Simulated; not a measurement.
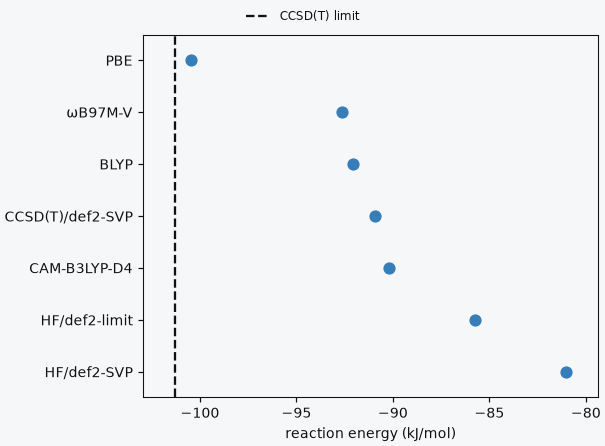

Electronic reaction energy of CH₃BClFO (OC(F)BCl) + CH₄Se (C[SeH]) → CH₄BClSe (C[Se]BCl) + CH₃FO (OCF) (SMILES in brackets) at several levels (functionals in def2-TZVPP unless a basis is named), isolated molecules at PBE0-D4 triple-zeta geometries, minima by their frequencies, no zero-point or thermal terms. The line is frozen-core CCSD(T) at the basis limit (MP2 extrapolated from triple and quadruple zeta, plus CCSD(T) less MP2 in a smaller set). No dispersion term is added to PBE and BLYP. The distance of CCSD(T)/def2-SVP and HF/def2-SVP to the limit includes basis error.

Question: What do zero-point energy and temperature add?

Answer: Zero-point change 10.4 kJ/mol; at 298.15 K and 1 bar the CCSD(T) limit plus thermal terms gives an enthalpy of reaction of −91.4 and a free energy of −89.0 kJ/mol (harmonic PBE0-D4 modes, ideal gas).

Question: Give the values.

Answer:
| level | kJ/mol | less CCSD(T) limit |
| --- | --- | --- |
| PBE | −100.5 | 0.8 |
| ωB97M-V | −92.6 | 8.7 |
| BLYP | −92.1 | 9.2 |
| CCSD(T)/def2-SVP | −90.9 | 10.4 |
| CAM-B3LYP-D4 | −90.2 | 11.1 |
| HF/def2-limit | −85.8 | 15.5 |
| HF/def2-SVP | −81.0 | 20.3 |
| CCSD(T) limit | −101.3 | 0.0 |

Note: no scalar relativity up to krypton; outer-core shells are correlated without core-valence functions, which makes the correlated values less sure; one conformer of each flexible molecule.
